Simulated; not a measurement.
# C_N in GaN: formation energy and charge states

C on an N site (C_N) in GaN (F4̄3m), in a supercell of 54 atoms. The total energies were computed with r²SCAN. Formation energies are given with chemical potentials of the pure elements. For N that is the N-rich limit. Other conditions shift all charge states alike, by an amount that depends on the compounds of C too. Each straight piece belongs to one charge state, whose charge is the slope; dots mark the transition levels.

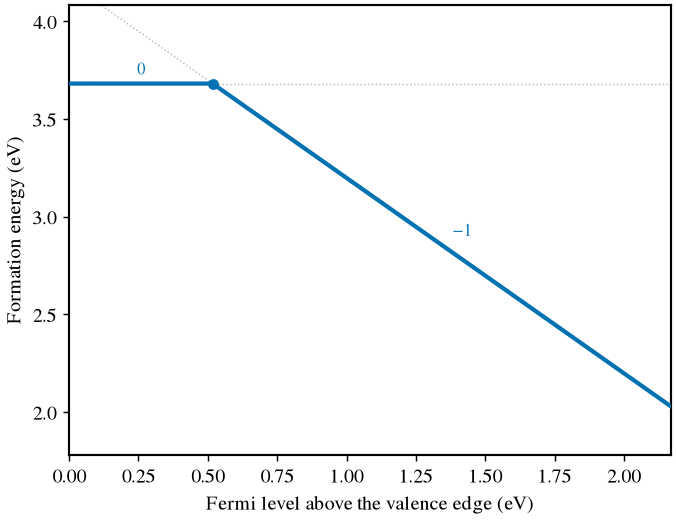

As the Fermi level rises through the gap, the lowest state goes 0 → −1. The transition level is ε(0/−1) = 0.52 eV above the valence edge.

Charge states from +1 to −1 were run. In charge state +1 carriers would sit in a band of the host, so it is left out. Charged states carry corrections for the periodic images and the potential's zero, of up to 0.22 eV. The gap is 2.17 eV in r²SCAN, as a rule still less than the measured one. The chemical potential of C is that of the pure element; where a compound with the host's elements holds it more firmly, the true limit is lower, which raises all these energies alike and leaves the levels alone.

Wall times in the study that this comes from, which may hold more runs than are used here, all on 4 threads of Arm Neoverse V1, shared host:

| run | level | formula | atoms | charge | k-mesh | cutoff | runs | wall time |
| --- | --- | --- | --- | --- | --- | --- | --- | --- |
| relaxation of atoms | r2SCAN | Ga27CN26 | 54 | -1 | 2×2×2 | 500 eV | 1 | 4.1 min |
| relaxation of atoms | r2SCAN, spin-polarised | Ga27CN26 | 54 | 0 | 2×2×2 | 500 eV | 1 | 44 min |
| relaxation of atoms | r2SCAN | Ga27CN26 | 54 | +1 | 2×2×2 | 500 eV | 1 | 7.3 min |
| relaxation of atoms | r2SCAN, spin-polarised | Ga27CN26 | 54 | +1 | 2×2×2 | 500 eV | 1 | 11 min |
| relaxation of atoms | r2SCAN | GaN | 2 | 0 | 6×6×6 | 500 eV | 1 | 1.5 s |
| SCF, from a saved state | r2SCAN | Ga27CN26 | 54 | -1 | 2×2×2 | 500 eV | 1 | 55 s |
| SCF, from a saved state | r2SCAN, spin-polarised | Ga27CN26 | 54 | 0 | 2×2×2 | 500 eV | 3 | 4.2 to 5.1 min each |
| SCF and fields at the nuclei, from a saved state | r2SCAN, spin-polarised | Ga27CN26 | 54 | 0 | 2×2×2 | 500 eV | 1 | 4.4 min |
| SCF, from a saved state | r2SCAN | Ga27CN26 | 54 | +1 | 2×2×2 | 500 eV | 1 | 54 s |
| SCF and fields at the nuclei, from a saved state | r2SCAN, spin-polarised | Ga27CN26 | 54 | +1 | 2×2×2 | 500 eV | 1 | 2.1 min |
| SCF and bands | r2SCAN | GaN | 2 | 0 | 6×6×6 | 500 eV | 1 | 1.6 s |
| place-levels (post-processing) | r2SCAN | Ga27CN26 | 54 | 0 | – | – | 1 | 0.45 s |

Each time is that of one step. Some steps read the files of earlier runs, which need not all be listed here.
